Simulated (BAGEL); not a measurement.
# NEVPT2(5,4)/cc-pV(D+d)Z (density fitting with tzvpp-jkfit, property bond stretch) run of CH5Ge (SMILES [CH2][GeH3])

What is the energy change on altering one bond length of CH5Ge at NEVPT2(5,4)/cc-pV(D+d)Z (density fitting with tzvpp-jkfit, property bond stretch)? 

The calculation is run with BAGEL 1.2.2.

**1. Starting point**

CH5Ge has 7 atoms, charge 0, and is taken as a doublet. As SMILES, `[CH2][GeH3]`. The coordinates come from a PBE0-D4/def2-TZVP relaxation.

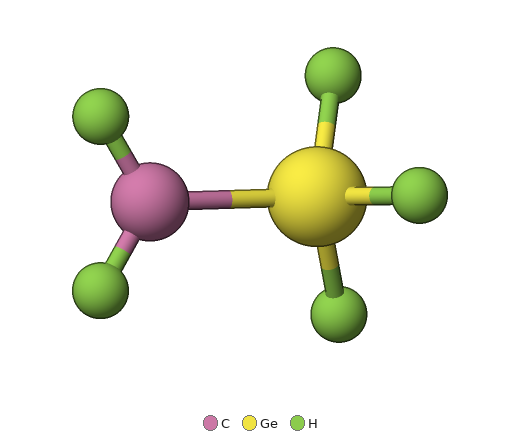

Viewed from a chosen angle; carbon pink, germanium yellow, hydrogen green.

**2. A single-point energy at NEVPT2(5,4)/cc-pV(D+d)Z (density fitting with tzvpp-jkfit, property bond stretch)**

input.json

```json
{ "bagel": [

{
  "title": "molecule",
  "basis": "cc-pv_d+d_z.json",
  "df_basis": "tzvpp-jkfit",
  "angstrom": true,
  "geometry": [
    { "atom": "C", "xyz": [   -0.235900,   -1.139500,    0.109200 ] },
    { "atom": "Ge", "xyz": [    0.174700,    0.724600,   -0.092900 ] },
    { "atom": "H", "xyz": [   -1.173800,   -1.561300,   -0.234100 ] },
    { "atom": "H", "xyz": [    0.439600,   -1.826300,    0.606600 ] },
    { "atom": "H", "xyz": [   -0.432200,    1.260700,   -1.400600 ] },
    { "atom": "H", "xyz": [   -0.409600,    1.545200,    1.075500 ] },
    { "atom": "H", "xyz": [    1.698500,    0.928700,   -0.109300 ] }
  ]
},
{
  "title": "hf",
  "charge": 1
},
{
  "title": "casscf",
  "nstate": 1,
  "nact": 4,
  "nclosed": 19,
  "nspin": 1,
  "maxiter": 200,
  "natocc": true
},
{
  "title": "nevpt2",
  "nstate": 1,
  "nact": 4,
  "nclosed": 19,
  "nspin": 1,
  "maxiter": 200,
  "natocc": true,
  "ncore": 10
}

]}
```

The basis set cc-pV(D+d)Z is read from a file made from the Basis Set Exchange's data (not shown).

Launch:

```
BAGEL_NUM_THREADS=1 BAGEL input.json > input.out
```

Standard output:

```text
* using 1 threads per process

  ===============================================================
  ===============================================================

  *** Geometry ***

  { "atom" : "C", "xyz" : [     -0.445786,     -2.153343,      0.206358 ] },
  { "atom" : "Ge", "xyz" : [      0.330135,      1.369296,     -0.175556 ] },
  { "atom" : "H", "xyz" : [     -2.218161,     -2.950429,     -0.442385 ] },
  { "atom" : "H", "xyz" : [      0.830724,     -3.451207,      1.146308 ] },
  { "atom" : "H", "xyz" : [     -0.816740,      2.382378,     -2.646750 ] },
  { "atom" : "H", "xyz" : [     -0.774032,      2.920005,      2.032400 ] },
  { "atom" : "H", "xyz" : [      3.209700,      1.754989,     -0.206547 ] },

  Number of auxiliary basis functions:      431

[... 21 lines left out ...]
    * SCF iteration converged.
[... 1 line left out ...]
    * Permanent dipole moment:
[... 22 lines left out ...]
    * Second-order optimization converged. *

     guess   0:   closed 11..                 open ..1.

  === FCI iteration ===

      0  0     -2116.05305904     2.81e-02      0.00
      1  0     -2116.06718465     2.04e-03      0.00
      2  0     -2116.06725685     3.51e-04      0.00
[... 7 lines of this table left out ...]
     10  0 *   -2116.06726000     3.29e-11      0.00

     * ci vector, state   0, <S^2> = 0.7500
       22a.     0.9946781150
       2.a2     0.1016484718

    * METHOD: CASSCF                               3.62

    * freezing 10 orbitals

  === DF-NEVPT2 calculation ===

    * 3-index integral transformation done
    * assembly done

      NEVPT2 correlation energy:   -0.2295851394      0.08

          (+0)     -0.1167057563
          (+0)'    -0.0139126505
          (+1)     -0.0070781607
          (+1)'    -0.0000555771
          (+2)     -0.0001084788
          (-1)     -0.0689282082
          (-1)'    -0.0026900090
          (-2)     -0.0201062988

      NEVPT2 total energy:       -2116.2968451404

    * METHOD: NEVPT2                               0.17

  ===============================================================
```

It took 4.8 s on 1 thread of Arm Neoverse V1, shared host; peak memory 0.088 GiB.

**3. The distorted shape: the energy at NEVPT2(5,4)/cc-pV(D+d)Z (density fitting with tzvpp-jkfit, property bond stretch)**

nevpt2.json

```json
{ "bagel": [

{
  "title": "molecule",
  "basis": "cc-pv_d+d_z.json",
  "df_basis": "tzvpp-jkfit",
  "angstrom": "true",
  "geometry": [
    { "atom": "C", "xyz": [   -0.060618,   -1.385669,   -0.241304 ] },
    { "atom": "Ge", "xyz": [    0.349982,    0.478431,   -0.443404 ] },
    { "atom": "H", "xyz": [   -0.998518,   -1.807469,   -0.584604 ] },
    { "atom": "H", "xyz": [    0.614882,   -2.072469,    0.256096 ] },
    { "atom": "H", "xyz": [   -0.256918,    1.014531,   -1.751104 ] },
    { "atom": "H", "xyz": [   -0.409600,    1.545200,    1.075500 ] },
    { "atom": "H", "xyz": [    1.873782,    0.682531,   -0.459804 ] }
  ]
},
{
  "title": "hf",
  "charge": 1
},
{
  "title": "casscf",
  "nstate": 1,
  "nact": 4,
  "nclosed": 19,
  "nspin": 1,
  "maxiter": 200,
  "natocc": "true"
},
{
  "title": "nevpt2",
  "nstate": 1,
  "nact": 4,
  "nclosed": 19,
  "nspin": 1,
  "maxiter": 200,
  "natocc": "true",
  "ncore": 10
}

]}
```

The basis set cc-pV(D+d)Z is read from a file made from the Basis Set Exchange's data (not shown).

Launch:

```
BAGEL_NUM_THREADS=1 BAGEL nevpt2.json > nevpt2.out
```

Standard output:

```text
* using 1 threads per process

  ===============================================================
  ===============================================================

  *** Geometry ***

  { "atom" : "C", "xyz" : [     -0.114551,     -2.618535,     -0.455998 ] },
  { "atom" : "Ge", "xyz" : [      0.661370,      0.904104,     -0.837912 ] },
  { "atom" : "H", "xyz" : [     -1.886926,     -3.415621,     -1.104741 ] },
  { "atom" : "H", "xyz" : [      1.161959,     -3.916399,      0.483951 ] },
  { "atom" : "H", "xyz" : [     -0.485505,      1.917186,     -3.309107 ] },
  { "atom" : "H", "xyz" : [     -0.774032,      2.920005,      2.032400 ] },
  { "atom" : "H", "xyz" : [      3.540935,      1.289797,     -0.868904 ] },

  Number of auxiliary basis functions:      431

[... 21 lines left out ...]
    * SCF iteration converged.
[... 1 line left out ...]
    * Permanent dipole moment:
[... 22 lines left out ...]
    * Second-order optimization converged. *

     guess   0:   closed 11..                 open ..1.

  === FCI iteration ===

      0  0     -2116.01285074     2.82e-02      0.00
      1  0     -2116.03788639     2.91e-03      0.00
      2  0     -2116.03815220     7.76e-04      0.00
[... 9 lines of this table left out ...]
     12  0 *   -2116.03817272     1.94e-11      0.00

     * ci vector, state   0, <S^2> = 0.7500
       22a.     0.9829715920
       2.a2     0.1648917879

    * METHOD: CASSCF                               2.60

    * freezing 10 orbitals

  === DF-NEVPT2 calculation ===

    * 3-index integral transformation done
    * assembly done

      NEVPT2 correlation energy:   -0.2262833261      0.08

          (+0)     -0.1176392266
          (+0)'    -0.0152864039
          (+1)     -0.0066061217
          (+1)'    -0.0001217757
          (+2)     -0.0001615368
          (-1)     -0.0665085952
          (-1)'    -0.0033145756
          (-2)     -0.0166450905

      NEVPT2 total energy:       -2116.2644560494

    * METHOD: NEVPT2                               0.17

  ===============================================================
```

Run time: 3.9 s. Hardware: 1 thread of Arm Neoverse V1, shared host; peak memory 0.089 GiB.

**4. Outcome**

At NEVPT2(5,4)/cc-pV(D+d)Z (density fitting with tzvpp-jkfit, property bond stretch), 10 core orbitals frozen:

| quantity | value |
| --- | --- |
| run 1, NEVPT2(5,4)/cc-pV(D+d)Z: total energy | -2116.29685 Eh |
| distorted shape: total energy | -2116.26446 Eh |
| energy change with the Ge2–H6 bond stretched from 1.543 to 2.006 Å | 0.881 eV |

In words: With the Ge2–H6 bond stretched from 1.543 to 2.006 Å the energy rises by 0.88 eV (85.0 kJ/mol). The first shape isn't relaxed at this level, so the change isn't measured from a minimum.
